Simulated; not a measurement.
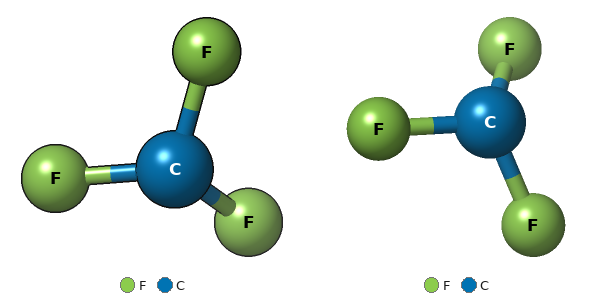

(Drawn from a calculation with the program.)

The same structure drawn twice, from different directions.

Charge 0, doublet.

Question: Which formula does it have?

Answer: CF₃, 4 atoms: 1 carbon and 3 fluorine.

Question: Give the symmetry (Schoenflies symbol).

Answer: C3v.

Timing: the PBE0-D4/def2-TZVP run behind this (4 atoms in its input) needed 13 s of wall time on 2 threads of Arm Neoverse V1. The host was shared, and the program was a development build.
